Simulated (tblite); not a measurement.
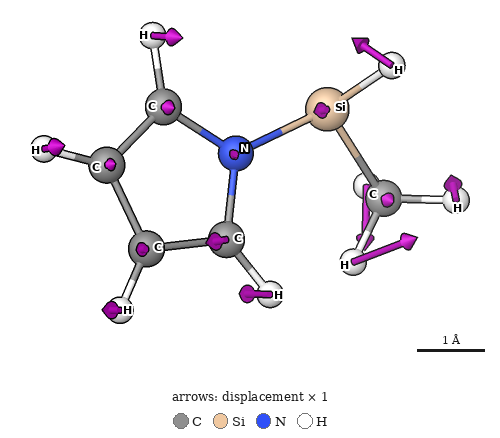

This is a relaxation of C$_{5}$H$_{8}$NSi (multiplicity 2). The starting structure is drawn; purple arrows show the displacements, at their true length. The two geometries are superimposed by the best rigid fit.

A ball-and-stick model, seen at a tilt.

Level of theory: tblite, GFN2-xTB geometry optimisation, gas phase. 

### Describe the change and its energy.

Over 138 geometry steps the energy falls by 0.420 eV. The atom that moves furthest after the best rigid fit is an H atom (1.32 Å). Largest moves by element: H 1.32 Å, C 0.49 Å, Si 0.33 Å, N 0.16 Å. Some distances before and after: C–C 1.405 → 1.362 Å, C–Si 1.857 → 1.895 Å, N–Si 1.787 → 1.750 Å, C–H 1.116 → 1.086 Å. Bond angles that change, for instance: N–C–H 129.1° → 120.6°, C–C–H 123.0° → 129.9°, Si–C–H 105.5° → 112.3°. Among other motions, torsion angles change about C–Si by about 45°, N–Si by about 45°. The run took 0.66 s on 1 thread of Arm Neoverse V2, on a shared host.
